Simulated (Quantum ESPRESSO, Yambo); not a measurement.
# CaO (honeycomb monolayer): G0W0 with Yambo, start to end, part 2 of 2

Aim: the G0W0 gap of CaO (honeycomb monolayer) on PBE, step by step.

Quantum ESPRESSO 7.5 and Yambo 5.3.0; PBE and many-body steps on it, plane waves. Known limits of the many-body steps: not at the basis limit.

So far. Step 3 (Bands along the symmetry lines): The gap is 2.570 eV, −0.015 eV from the run before at this level. Step 4 (Empty states on the mesh, 6×6×1 mesh, 459 bands): On this mesh the gap is 2.570 eV.

## (5) Conversion and set-up

This step: Yambo 5.3.0; conversion and set-up on PBE, plane waves, norm-conserving pseudopotentials.

The states are converted to the many-body program's format and the q mesh is built.

Started as:

```console
> (cd o/x.save; p2y > p2y.log; mv SAVE ../..); yambo > setup.log
```

Log:

```text
 Yambo, version 5.3.0

 [02] CORE Variables Setup
 =========================

  [02.01] Unit cells
  ==================

  Cell kind             :  HCP
  Atoms in the cell     :  Ca  O
  number of Ca atoms    :  1
  number of O  atoms    :  1

  List of atomic masses
  Mass of Ca    :  40.07800
  Mass of O     :  15.99900

  List of atomic coordinates    : [cc]
  Ca1       :  0.21763E-10   4.1128       13.227      order 1
  O1       :   3.56183   2.05642  13.22954  order 2

  Alat factors          :   7.12365   6.16926  26.45617 [a.u.]
  Direct lattice volume :   1162.69    [a.u.]
  Direct lattice vectors:  A[ 1 ]  A[ 2 ]  A[ 3 ]
   A[ 1 ]:   1.0000     -0.91894E-10   0.0000      [iru]
    7.1237     -0.56692E-09   0.0000      [cc]
   A[ 2 ]: -0.500000  1.000000  0.000000  [iru]
  -3.561826  6.169263  0.000000  [cc]
   A[ 3 ]:  0.000000  0.000000  1.000000  [iru]
    0.00000   0.00000  26.45617  [cc]

  Recip. lattice volume :  0.213342 [a.u.]
  Recip. lattice vectors:  B[ 1 ]  B[ 2 ]  B[ 3 ]
   B[ 1 ]:  1.000000  0.500000  0.000000  [iku]
   0.882017  0.509233 -0.000000  [cc]
   B[ 2 ]:  0.91894E-10   1.0000       0.0000      [iku]
   0.81052E-10   1.0185      -0.0000      [cc]
   B[ 3 ]:  0.000000  0.000000  1.000000  [iku]
  -0.000000 -0.000000  0.237494  [cc]

  [02.02] Symmetries
  ==================

  Inversion symmetry    : yes
  Spatial inversion     : no
  Inversion index       :   7
  K-space Time-reversal : yes
  Magnetic symmetries   : no
  Time-reversal derived K-space symmetries:   7  12
  Group table correct   : yes
  Symmetries units      :  [cc]

   [S  1]:   1.0000     -0.93984E-26   0.0000      0.99794E-17   1.0000       0.0000       0.0000       0.0000       1.0000
   [S  2]: -0.500000  0.866025  0.000000 -0.866025 -0.500000  0.000000  0.000000  0.000000  1.000000
   [S  3]: -0.500000 -0.866025  0.000000  0.866025 -0.500000  0.000000  0.000000  0.000000  1.000000
   [S  4]:  -1.0000      0.15916E-09   0.0000      0.18379E-09   1.0000       0.0000       0.0000       0.0000       1.0000
   [S  5]:  0.500000  0.866025  0.000000  0.866025 -0.500000  0.000000  0.000000  0.000000  1.000000
   [S  6]:  0.500000 -0.866025  0.000000 -0.866025 -0.500000  0.000000  0.000000  0.000000  1.000000
   [S* 7]:  -1.0000      0.93984E-26  -0.0000     -0.99794E-17  -1.0000      -0.0000      -0.0000      -0.0000      -1.0000
   [S* 8]:  0.500000 -0.866025 -0.000000  0.866025  0.500000 -0.000000 -0.000000 -0.000000 -1.000000
   [S* 9]:  0.500000  0.866025 -0.000000 -0.866025  0.500000 -0.000000 -0.000000 -0.000000 -1.000000
   [S*10]:   1.0000     -0.15916E-09  -0.0000     -0.18379E-09  -1.0000      -0.0000      -0.0000      -0.0000      -1.0000
   [S*11]: -0.500000 -0.866025 -0.000000 -0.866025  0.500000 -0.000000 -0.000000 -0.000000 -1.000000
   [S*12]: -0.500000  0.866025 -0.000000  0.866025  0.500000 -0.000000 -0.000000 -0.000000 -1.000000

  [02.03] Reciprocal space
[...]
BZ  K-points                                      :   36

  K/Q-points units:
  rlu = crystal or reduced units; cc = cartesian coordinates; iku = interal k-units

  K [1]          [rlu]:  0.000000  0.000000  0.000000
         WF components:  12023
  K [2]          [rlu]: -0.31933E-27  0.16667       0.0000
         WF components:  12029
  K [3]          [rlu]:  0.14387E-25  0.33333       0.0000
         WF components:  11982
  K [4]          [rlu]: -0.40506E-26 -0.50000       0.0000
         WF components:  11970
  K [5]          [rlu]:  0.166667  0.166667  0.000000
         WF components:  11997
  K [6]          [rlu]:  0.166667  0.333333  0.000000
         WF components:  11987
  K [7]          [rlu]:  0.333333  0.333333  0.000000
         WF components:  11964

  [02.05] Energies & Occupations
  ==============================

  [X] === General ===
  [X] Electronic Temperature                        :  0.000000  0.000000 [eV K]
  [X] Bosonic    Temperature                        :  0.000000  0.000000 [eV K]
  [X] Finite Temperature mode                       : no
  [X] El. density                                   :  0.92865E+23 [cm-3]
  [X] Fermi Level                                   : -2.375953 [eV]

  [X] === Gaps and Widths ===
  [X] Conduction Band Min                           :  2.570495 [eV]
  [X] Valence Band Max                              :  0.000000 [eV]
  [X] Filled Bands                                  :   8
  [X] Empty Bands                                   :     9   459
  [X] Direct Gap                                    :  2.985018 [eV]
  [X] Direct Gap localized at k                     :  1
  [X] Indirect Gap                                  :  2.570495 [eV]
  [X] Indirect Gap between kpts                     :   4   1
  [X] Last valence band width                       :  0.429781 [eV]
  [X] 1st conduction band width                     :  2.696755 [eV]

  E @ K [1]:  [eV]
  -37.77164 -19.07240 -18.66868 -18.66868 -14.69908  -0.83953  -0.83953  -0.41452
[...]
occ @ K [1]
[...]
E @ K [2]:  [eV]
[...]
occ @ K [2]
[...]
E @ K [3]:  [eV]
[...]
occ @ K [3]
[...]
E @ K [4]:  [eV]
[...]
occ @ K [4]
[...]
E @ K [5]:  [eV]
[...]
occ @ K [5]
[...]
E @ K [6]:  [eV]
[...]
occ @ K [6]
[...]
E @ K [7]:  [eV]
[...]
occ @ K [7]
   2.000000  2.000000  2.000000  2.000000  2.000000  2.000000  2.000000  2.000000
   0.000000  0.000000  0.000000  0.000000  0.000000  0.000000  0.000000  0.000000

 [03] Transferred momenta grid and indexing
 ==========================================

 IBZ Q-points                                      :   7
 BZ  Q-points                                      :   36

 K/Q-points units:
 rlu = crystal or reduced units; cc = cartesian coordinates; iku = interal k-units

 Q [1]          [rlu]:  0.000000  0.000000  0.000000
 Q [2]          [rlu]:  0.19205E-17  0.16667       0.0000
 Q [3]          [rlu]:  0.38411E-17  0.33333       0.0000
 Q [4]          [rlu]: -0.57616E-17 -0.50000       0.0000
 Q [5]          [rlu]:  0.166667  0.166667  0.000000
 Q [6]          [rlu]:  0.166667  0.333333  0.000000
 Q [7]          [rlu]:  0.333333  0.333333  0.000000

  [03.01] X indexes
  =================

   [03.01.01] Sigma indexes
   ========================

 [06] Game Over & Game summary
```

## (6) Screening and self-energy, 6×6×1 mesh, 217 bands, screening to 176.9 eV

Now the one-shot GW correction: screening in the RPA, then the self-energy of the levels asked for.

This step: G0W0 on PBE, plane waves, norm-conserving pseudopotentials.

gw2.in reads:

```
HF_and_locXC
gw0
dyson
ppa
em1d
rim_cut
rim_w
RandQpts= 3000000
RandGvec= 100 RL
CUTGeo= "slab z"
RandGvecW= 9 RL
EXXRLvcs= 72 Ry
VXCRLvcs= 288 Ry
Chimod= "HARTREE"
% BndsRnXp
 1 | 217 |
%
NGsBlkXp= 13 Ry
% LongDrXp
 1 | 1 | 0 |
%
% GbndRnge
 1 | 217 |
%
DysSolver= "n"
ExtendOut
PPAPntXp= 27.21138 eV
% QPkrange
 4 | 4 | 7 | 10 |
 1 | 1 | 7 | 10 |
%
```

Started as:

```console
> OMP_NUM_THREADS=1 mpirun -n 4 yambo -F gw2.in -J gw2 -C gw2 > gw2.log
```

Log:

```text
 Yambo, version 5.3.0

 [02] CORE Variables Setup
 =========================

  [... cell, symmetries and grids as in the set-up ...]

  [02.05] Energies & Occupations
  ==============================

  [X] === General ===
  [X] Electronic Temperature                        :  0.000000  0.000000 [eV K]
  [X] Bosonic    Temperature                        :  0.000000  0.000000 [eV K]
  [X] Finite Temperature mode                       : no
  [X] El. density                                   :  0.92865E+23 [cm-3]
  [X] Fermi Level                                   : -2.375953 [eV]

  [X] === Gaps and Widths ===
  [X] Conduction Band Min                           :  2.570495 [eV]
  [X] Valence Band Max                              :  0.000000 [eV]
  [X] Filled Bands                                  :   8
  [X] Empty Bands                                   :     9   459
  [X] Direct Gap                                    :  2.985018 [eV]
  [X] Direct Gap localized at k                     :  1
  [X] Indirect Gap                                  :  2.570495 [eV]
  [X] Indirect Gap between kpts                     :   4   1
  [X] Last valence band width                       :  0.429781 [eV]
  [X] 1st conduction band width                     :  2.696755 [eV]

 [03] Transferred momenta grid and indexing
 ==========================================

 IBZ Q-points                                      :   7
 BZ  Q-points                                      :   36

 K/Q-points units:
 rlu = crystal or reduced units; cc = cartesian coordinates; iku = interal k-units

 Q [1]          [rlu]:  0.000000  0.000000  0.000000
 Q [2]          [rlu]:  0.19205E-17  0.16667       0.0000
 Q [3]          [rlu]:  0.38411E-17  0.33333       0.0000
 Q [4]          [rlu]: -0.57616E-17 -0.50000       0.0000
 Q [5]          [rlu]:  0.166667  0.166667  0.000000
 Q [6]          [rlu]:  0.166667  0.333333  0.000000
 Q [7]          [rlu]:  0.333333  0.333333  0.000000

 [04] Coloumb potential Random Integration (RIM)
 ===============================================

 Performing RIM of v_slab

  [04.01] RIM initialization
  ==========================

  * Diagonal components only detected *

  8 x (sBL volume)        :  0.047409 [a.u.]
  sBZ random points       :  3000000
  Points outside the sBZ  :  24001124
  RL volume               :  0.213342 [a.u.]
  Integrated volume       :  0.213332 [a.u.]

  [04.02] RIM integrals
  =====================

  Gamma point sphere radius             :  0.039857 [a.u.]
  Points outside the sphere             :  2398760
  [Int_sBZ(q=0) 1/q^2]*(Vol_sBZ)^(-1/3) =:  7.457720
                                 should be <:  7.795600

  Summary of Coulomb integrals for non-metallic bands |Q|[au] RIM/Bare

  Q [1] 0.100000E-4 0.956658 * Q [2] 0.169744 0.983619
  Q [5] 0.294006 1.020079 * Q [3] 0.339489 1.020790
  Q [6] 0.449101 1.016696 * Q [4] 0.509233 1.014242
  Q [7] 0.588012 1.011019
  Non-periodic chartesian directions : none
  Optical renormalization            :  26.45617 [au]
  Polarizability dimension           : length

 [05] Coloumb potential CutOffslab
 =================================

 Cut directionsZ
 Slab Cutoff:Z
 Symmetry test passed : yes

 [06] Dipoles
 ============

  [06.01] Setup: observables and procedures
  =========================================

 [07] Dynamic Dielectric Matrix (PPA)
 ====================================

 [WR./gw2//ndb.pp]---------------------------------------------------------------
  Brillouin Zone Q/K grids (IBZ/BZ)                :    7   36    7   36
  RL vectors                                       :  14579 [WF]
  Coulomb cutoff potential                         : slab z
  Electronic Temperature                           :  0.000000 [K]
  Bosonic    Temperature                           :  0.000000 [K]
  PPA    diel. fun.  energies                      : Perdew, Burke & Ernzerhof(X)+Perdew, Burke & Ernzerhof(C)
  wavefunctions                                    : Perdew, Burke & Ernzerhof(X)+Perdew, Burke & Ernzerhof(C)
  Global Gauge                                     : length
  X matrix size                                    :   925
  X band range                                     :    1  217
  X e/h energy range                               : -1.000000 -1.000000 [eV]
  X Time ordering                                  : R
  X Hxc Kernel                                     : HARTREE
  X Drude frequency                                :  0.000000  0.000000
  X poles                                          :  100.0000 [o/o]
  RL vectors in the sum                            :  14579
  [r,Vnl] included                                 : yes
  Field direction                                  :  0.707107E-5  0.707107E-5   0.00000
  BZ energy Double Grid                            : no
  BZ energy DbGd points                            : 0
  BZ Q point size factor                           : -1.000000
  X Optical Averaged directions                    : none

 [08] Local Exchange-Correlation + Non-Local Fock
 ================================================

 [VXC] Plane waves :   95969
 [EXS] Plane waves :  12035

 QP @ state[ 1 ] K range:  1  1
 QP @ state[ 1 ] b range:   7  10
 QP @ state[ 2 ] K range:   4   4
 QP @ state[ 2 ] b range:   7  10

 [xc] Functional : Perdew, Burke & Ernzerhof(X)+Perdew, Burke & Ernzerhof(C)
 [xc] LIBXC used to calculate xc functional
  PP Number of Atomic Species                      :  2
  NLCC RL compoments                               :   95969
  PP Number of Atomic Species                      :  2
  NLCC RL compoments                               :   95969

 [xc] E_xc :  -8.715944 [Ha]
      E_xc :  -17.43189 [Ry]

  Local XC kind (lXC) : Perdew, Burke & Ernzerhof(X)+Perdew, Burke & Ernzerhof(C)
  Non-Local XC kind (nlXC) : Hartree-Fock

  Corrections @ K [1] :  [eV]
 <7|nlXC|7> = -23.45888  0.75211E-17 <7|lXC|7> = -18.01763 -0.37763E-15
 <8|nlXC|8> = -20.90460 -0.11273E-16 <8|lXC|8> = -15.80511  0.18882E-15
 <9|nlXC|9> = -1.643512 -0.35202E-18 <9|lXC|9> = -4.277265  0.000000
 <10|nlXC|10> = -1.985724  0.90439E-18 <10|lXC|10> = -3.655656 -0.94408E-16

  Corrections @ K [4] :  [eV]
 <7|nlXC|7> = -21.63428 -0.13638E-16 <7|lXC|7> = -16.55671  0.18882E-15
 <8|nlXC|8> = -24.49233  0.40303E-17 <8|lXC|8> = -19.09007  0.18882E-15
 <9|nlXC|9> = -3.742871 -0.35036E-18 <9|lXC|9> = -8.189137 -0.47204E-16
 <10|nlXC|10> = -3.678272 -0.47492E-19 <10|lXC|10> = -7.611162 -0.94408E-16

 [09] Dyson equation: Newton solver
 ==================================

  [09.01] RIM-W interpolation
  ===========================

  [WARNING] RIM-W works only for 2D semiconductors with slab cutoff
  Found compatible q grid: 2D
  q_min[ 1 ]:  0.16667      0.49006E-11   0.0000     [rlu]
   0.166667  0.083333  0.000000 [iku]
  q_min[ 2 ]:  0.19205E-17  0.16667       0.0000     [rlu]
   0.15316E-10  0.16667       0.0000     [iku]
  G-vectors :   9
  G-vectors loaded:   61
  Number of interpolated frequencies:  2

  Evaluating coefficients q = 0
  Evaluating coefficients q = 0

  [09.02] RIM-W integrals
  =======================

  8 x (sBL volume)        :  0.047409 [a.u.]
  sBZ random points       :  3000000
  Points outside the sBZ  :  24001124
  RL volume               :  0.213342 [a.u.]
  Integrated volume       :  0.213332 [a.u.]

  [09.03] RIM integrals
  =====================

  Comparison between head Wc = W - v averages: < Wc > [au] RIM-W/RIM

   < -Wc [Q = 1] > 0.933120E-2 0.439291E-5 * < -Wc [Q = 2] > 0.002499 0.002396
   < -Wc [Q = 3] > 0.507950E-3 0.499397E-3 * < -Wc [Q = 4] > 0.173427E-3 0.171527E-3
   < -Wc [Q = 5] > 0.726787E-3 0.712812E-3 * < -Wc [Q = 6] > 0.245997E-3 0.243355E-3
   < -Wc [Q = 7] > 0.117008E-3 0.116256E-3

  Comparison between head Wc = W - v averages: < Wc > [au] RIM-W/RIM

   < -Wc [G = 1,G`=0] > 0.933120E-2 0.439291E-5 * < -Wc [G = 2,G`=0] >-0.001079 0.000000
   < -Wc [G = 3,G`=0] >-0.001079 0.000000 * < -Wc [G = 4,G`=0] > 0.826858E-4  0.00000
   < -Wc [G = 5,G`=0] > 0.826858E-4  0.00000 * < -Wc [G = 6,G`=0] >-0.529066E-4  0.00000
   < -Wc [G = 7,G`=0] >-0.529066E-4  0.00000 * < -Wc [G = 8,G`=0] > 0.666061E-5  0.00000
   < -Wc [G = 9,G`=0] > 0.666061E-5  0.00000

 [10] G0W0 (W PPA)
 =================

 [  GW  ] Bands range     :    1  217
 [GW/PPA] G damping       :  0.100000 [eV]

 QP @ state[ 1 ] K range:  1  1
 QP @ state[ 1 ] b range:   7  10
 QP @ state[ 2 ] K range:   4   4
 QP @ state[ 2 ] b range:   7  10

  Sc/G bands                                       :    1  217
  Sc/G damping                                     :  0.100000 ev
  Sc bands terminator                              : no
  Sx RL components                                 :  12035

  QP @ state[ 1 ] K range                          :  1  1
  QP @ state[ 1 ] b range                          :   7  10
  QP @ state[ 2 ] K range                          :   4   4
  QP @ state[ 2 ] b range                          :   7  10
  GF energies kind                                 : Perdew, Burke & Ernzerhof(X)+Perdew, Burke & Ernzerhof(C)
  GF WF`s kind                                     : Perdew, Burke & Ernzerhof(X)+Perdew, Burke & Ernzerhof(C)
  Xs energies kind                                 : Perdew, Burke & Ernzerhof(X)+Perdew, Burke & Ernzerhof(C)
  Xs WF`s kind                                     : Perdew, Burke & Ernzerhof(X)+Perdew, Burke & Ernzerhof(C)

 [14] Game Over & Game summary
```

Numbers from this step:

- G0W0 gap on the points computed: 4.925 eV
- starting gap on the mesh: 2.570 eV
- k of the valence top: 0, -0.5, 0
- k of the conduction bottom: 0, 0, 0
- least direct G0W0 gap on the computed points: 5.674 eV
- Z at the valence top: 0.7885
- Z at the conduction bottom: 0.9126

The gap on the mesh goes from 2.57 eV to 4.93 eV, a correction of +2.35 eV.

Limits: finite bands, cutoff and mesh. v1 is the top filled band, c1 the lowest empty one. The levels before and after the correction (eV, zero at the valence-band top of each column):

```csv
,conduction bottom,valence top
Kohn-Sham,2.57,0.00
G0W0,4.93,0.00
```

```csv
,level,energy (eV)
Kohn-Sham,Γ v2,-0.840
Kohn-Sham,Γ v1,-0.415
Kohn-Sham,Γ c1,2.571
Kohn-Sham,Γ c2,3.886
Kohn-Sham,(0 -0.5 0) v2,-0.469
Kohn-Sham,(0 -0.5 0) v1,0.000
Kohn-Sham,(0 -0.5 0) c1,5.228
Kohn-Sham,(0 -0.5 0) c2,5.842
G0W0,Γ v2,-0.926
G0W0,Γ v1,-0.749
G0W0,Γ c1,4.925
G0W0,Γ c2,6.076
G0W0,(0 -0.5 0) v2,-0.675
G0W0,(0 -0.5 0) v1,0.000
G0W0,(0 -0.5 0) c1,8.542
G0W0,(0 -0.5 0) c2,8.889
```

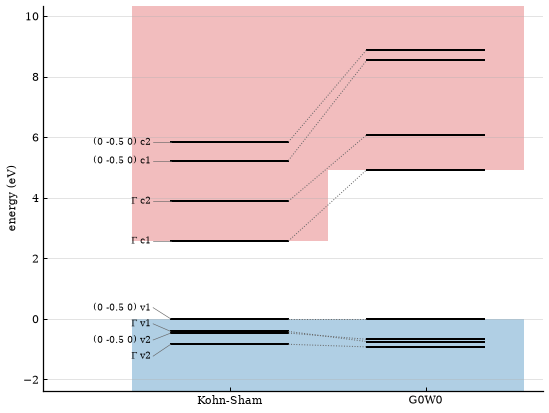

Levels before and after the correction. Shaded: valence and conduction bands.

## (7) Where the time went

Times are wall times on the hardware named with each run, good to a factor of about two.

```csv
step,time,memory (GiB)
ground state,11 s,0.44
bands along the symmetry lines,12 s,0.35
empty states on the mesh,3.1 min,2.1
```

## (8) Summary of results

| Quantity | Value |
| --- | --- |
| PBE gap | 2.57 eV, indirect |
| G0W0 gap on the mesh | 4.93 eV |
| GW settings | 6×6×1 mesh, 217 bands, screening to 176.9 eV, Godby-Needs plasmon pole |
| known limits | not at the basis limit |

What this shows: G0W0 moves the gap on the mesh from 2.57 eV to 4.93 eV (+2.35 eV), with Z of 0.79 and 0.91 at the edges. Only 2 of the mesh's irreducible points were corrected, so a valley elsewhere could overtake. The dearest step here is «screening and self-energy». Bands and cutoff are finite, so the gap is not at the basis limit. The miss can reach some tenths of an eV and take either sign; the mesh is an error of its own. In the G0W0 run levels were corrected at 2 k points alone, so a gap called «on the mesh» is the least over those, and an edge elsewhere would be missed.

[Paths, hosts, dates, memory and timing lines, banners, echoed tables and standing remarks are left out of the program output.]

[Logs are printed without paths, hosts, clocks, repeated set-up lines and the standing remarks that a program may print on its own settings, such as how far it seeks lower states.]

[Runs of the session that timed out or met a known fault of the program may be left out.]

[Hosts, paths, dates, database ids (printed as entryN), source tags and the programs' standing remarks are cut or masked in the printed files.]
